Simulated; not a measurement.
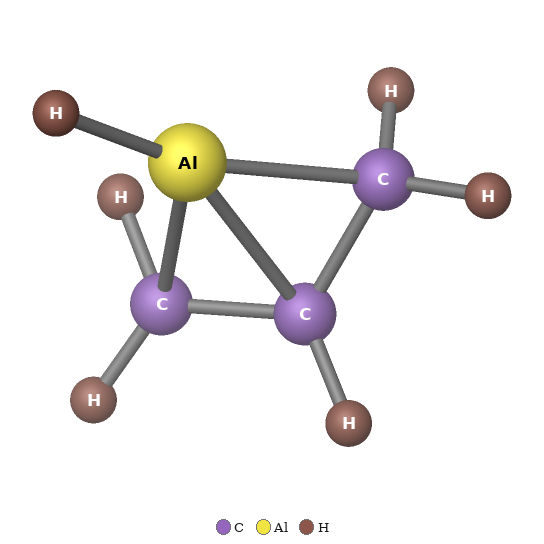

Source: calculation with the program.

A ball-and-stick model of a molecule.

Charge +1, singlet.

Describe the molecule.

Formula C₃H₆Al⁺.

Run time: the PBE0-D4/def2-TZVP run behind this (10 atoms in its input) took 19 s of wall time on 2 threads of Intel Xeon at 2.3 GHz. The host was shared, and the program was a development build.
